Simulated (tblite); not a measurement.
# C$_{4}$H$_{9}$GeN$_{2}$P: frequency calculation

- system: C$_{4}$H$_{9}$GeN$_{2}$P, SMILES Cc1n[n]([GeH3])c(C)p1
- method: GFN2-xTB harmonic vibrations, gas phase (tblite 0.8.0)

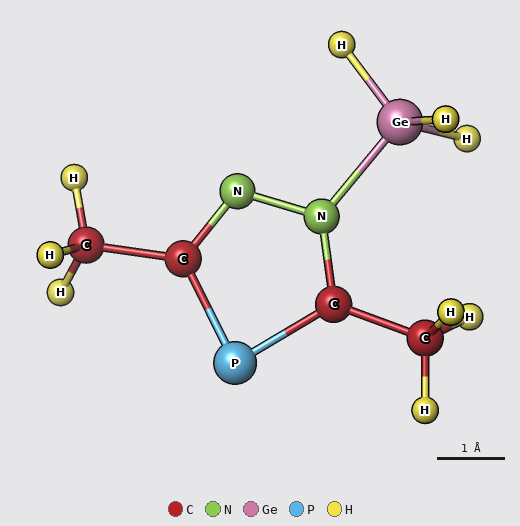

Figure 1. The structure (ball-and-stick view, seen on its broad side). Sticks mark near contacts.

Input file:
```
{"job": {"kind": "ir", "xc": "GFN2-xTB", "basis": "xTB"}, "charge": 0, "multiplicity": 1}
C      3.157401     0.088531    -0.150481
C      1.696461    -0.179119    -0.029573
N      0.835592     0.787820    -0.188596
N     -0.424594     0.355129    -0.051720
Ge    -1.662542     1.704684    -0.273324
C     -0.555687    -0.958391     0.218421
C     -1.922425    -1.522435     0.386841
P      0.970042    -1.761579     0.318714
H      3.695614    -0.354765     0.685684
H      3.544406    -0.349403    -1.070520
H      3.330536     1.161861    -0.170255
H     -2.559065     1.321096    -1.409764
H     -0.826077     2.895393    -0.544373
H     -2.470004     1.807748     0.984096
H     -1.865764    -2.566698     0.683876
H     -2.480719    -1.453081    -0.550182
H     -2.470170    -0.964762     1.151247
```

The first line tells a small driver script what to run in tblite; the rest is the geometry in Å.

Launched with:
```bash
OMP_NUM_THREADS=1 python <driver script> task.json out
```

Log:
```
mode    cm-1     km/mol
  1       9.3      0.27
  2      59.8      0.36
  3      98.3      1.08
  4     108.0      0.11
  5     127.9      1.51
  6     151.8      2.25
  7     223.1      1.66
  8     311.0     32.54
  9     318.2      0.78
 10     353.1      0.63
 11     470.4      0.36
 12     497.3      4.90
 13     542.5     68.27
 14     568.5     59.33
 15     577.6     26.56
 16     690.7     33.50
 17     729.8    326.67
 18     753.0     22.33
 19     798.8    107.51
 20     828.9    157.74
 21     844.7      4.47
 22     989.6     11.80
 23    1011.8     10.53
 24    1015.7      6.35
 25    1022.0      4.51
 26    1197.9     90.16
 27    1215.0     81.26
 28    1262.9    108.83
 29    1354.6     12.38
 30    1390.5      2.91
 31    1391.4     14.32
 32    1459.2      8.96
 33    1461.8     11.69
 34    1463.9      5.50
 35    1467.3      9.82
 36    1517.1     24.15
 37    1983.4    127.45
 38    2042.5    424.85
 39    2164.7    248.82
 40    2948.5     24.44
 41    2963.0     24.55
 42    2996.7     18.05
 43    3017.5     11.61
 44    3039.0     18.21
 45    3042.9      8.66
```

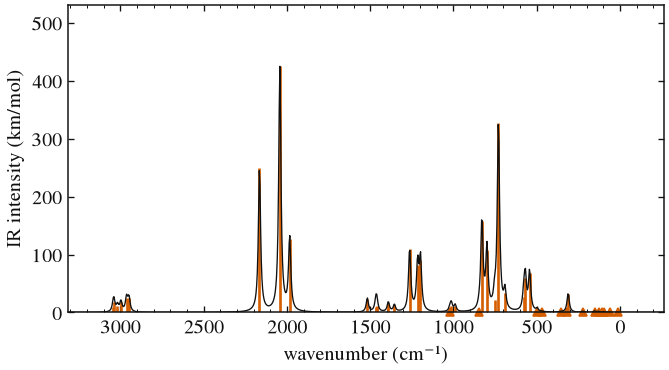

Figure 2. Harmonic infrared spectrum, unscaled: sticks (degenerate modes added up, dark ones marked on the axis) with a Lorentzian envelope of 16 cm⁻¹ full width, scaled to the tallest stick. 45 modes from 9 to 3043 cm⁻¹, none imaginary. The strongest line is at 2042 cm⁻¹ (425 km/mol).

Results in brief:

```tsv
quantity	value
outcome	converged
total energy	−637.8761 eV
zero-point energy	75.0260 kcal/mol
hardware	1 CPU thread, shared host
wall time	1.1 s
peak memory	0.18 GiB
```

Hardware: one thread of Arm Neoverse N1. The machine was shared with other jobs.
